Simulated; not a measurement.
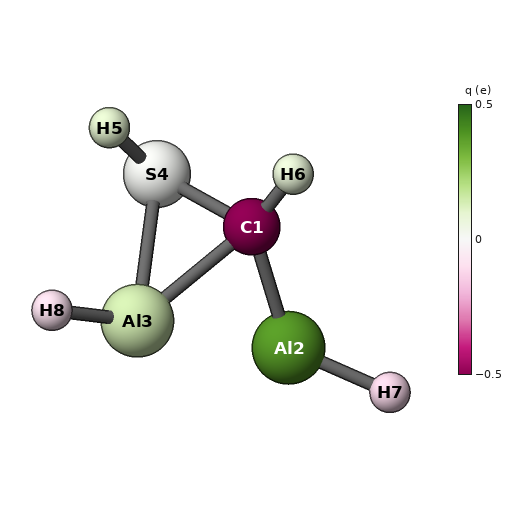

Atoms are coloured by their Mulliken charges. The geometry was computed by an optimisation with PBE-D4/def2-SVP. No frequency run is at hand to confirm it as a minimum. Level of theory: RKS PBE-D4/def2-SVP.

Question: Which atom carries the highest charge (most positive or least negative)?

Answer: Al2 (0.37 e).

Question: And the lowest?

Answer: C1 (−0.49 e).

Give the Mulliken charges atom by atom.

```json
{"atom": "C1", "value (e)": "−0.49"}
{"atom": "Al2", "value (e)": "0.37"}
{"atom": "Al3", "value (e)": "0.14"}
{"atom": "S4", "value (e)": "0.01"}
{"atom": "H5", "value (e)": "0.09"}
{"atom": "H6", "value (e)": "0.08"}
{"atom": "H7", "value (e)": "−0.11"}
{"atom": "H8", "value (e)": "−0.09"}
```

Mulliken values depend strongly on the basis set and can even reverse the polarity of a bond.

Run time: the run behind this (8 atoms in its input) took 24 s of wall time on 2 threads of Intel Xeon Platinum 8259CL. The host was shared with other jobs. The program was a development build.
